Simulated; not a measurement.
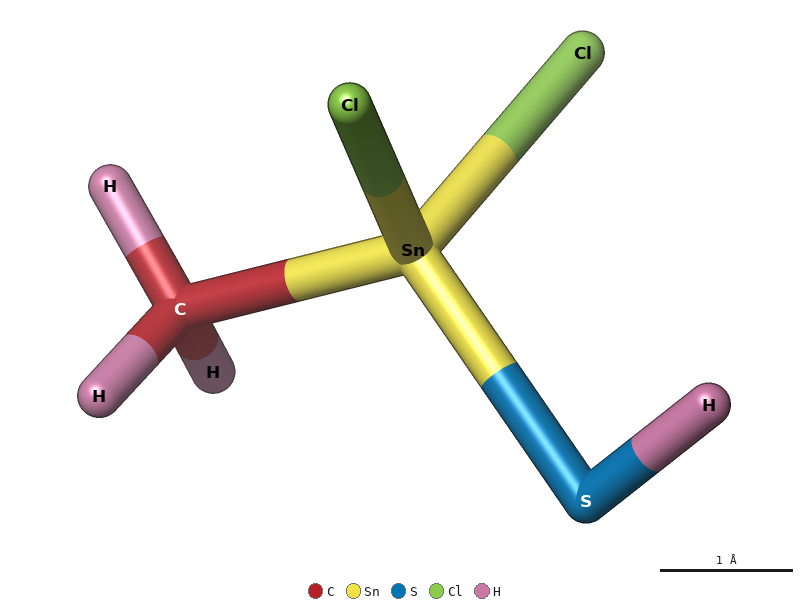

The structure as it stands in the input.

The calculation was set up as follows.

```yaml
crystal:
  periodic: [false, false, false]
  atoms:
    - {symbol: C, position_ang: [-1.556498, -0.234588, 0.227282]}
    - {symbol: Sn, position_ang: [0.459363, 0.207917, -0.239794]}
    - {symbol: S, position_ang: [2.032352, -0.941834, 1.125808]}
    - {symbol: Cl, position_ang: [0.900627, -0.281932, -2.467316]}
    - {symbol: Cl, position_ang: [0.848501, 2.491751, -0.069119]}
    - {symbol: H, position_ang: [-1.724841, -1.302557, 0.095413]}
    - {symbol: H, position_ang: [-2.195157, 0.331393, -0.449101]}
    - {symbol: H, position_ang: [-1.753294, 0.055111, 1.258590]}
    - {symbol: H, position_ang: [3.077344, -0.371559, 0.501136]}
basis:
  gaussian: {orbitals: def2-SVP}
hamiltonian: {xc: {name: revPBE}, dispersion: d3bjatm}
md: {timestep: 1 fs, n_steps: 30, ensemble: nvt_nose_hoover, temperature: 1000, initial_velocities: maxwell_boltzmann, seed: 803}
```

Command:

```sh
dft run in.yaml --threads 4 --pin off --events-out ev --progress --plain --max-ram 10444MiB
```

Output (its end):

```
mean field -42799.34624150 eV, -1572.8469639362 hartree, gradient 2.3e-5 eV, S^2 0.000000; 1 other end points of the search recorded, 0 dependent functions left out
the calculation of the forces begins
reference -42799.34628983 eV, -1572.8469657123 hartree; 41, 41 occupied and 73, 73 virtual orbitals, 1276 factors
md step    30: t =    30.00 fs  T =   467.6 K  F+E_penalty+E_count = -42799.94454374 eV  E_kin = 0.423087 eV  conserved = -42799.53428160 eV  (29 SCF iters, 3 dispersion substeps)
Total energy: -42799.94459207 eV, -1572.8689529142 hartree
Atom 0 at    -1.670249    -0.440631     0.453505 Å, force     1.207503     1.206994     3.132910 eV/Å
Atom 1 at     0.378382     0.156091    -0.214904 Å, force     0.280447     0.848891    -0.279681 eV/Å
Atom 2 at     2.059729    -0.970951     1.134776 Å, force    -0.055077    -0.123883     0.160968 eV/Å
Atom 3 at     1.050728    -0.096261    -2.493471 Å, force    -0.226533    -0.295659     0.014850 eV/Å
Atom 4 at     0.989360     2.591208    -0.235597 Å, force    -0.551913    -1.060644     0.313420 eV/Å
Atom 5 at    -1.711725    -1.527898     0.852629 Å, force     0.185948     1.548137    -0.457255 eV/Å
Atom 6 at    -2.397295    -0.219759    -0.294880 Å, force    -0.881748     0.096605    -1.154412 eV/Å
Atom 7 at    -1.801802     0.427850     1.320997 Å, force     0.113401    -2.290275    -1.664062 eV/Å
Atom 8 at     3.103805    -0.510654     0.389794 Å, force    -0.072027     0.069833    -0.066738 eV/Å
Dipole moment:    -0.526755    -0.419052     0.334819 e Å
```

The calculation finished and met its thresholds.

The run behind this (9 atoms in its input) took 16 s on 4 threads of AMD EPYC 9R45. The host was shared, so the time is rough. The program was a development build.
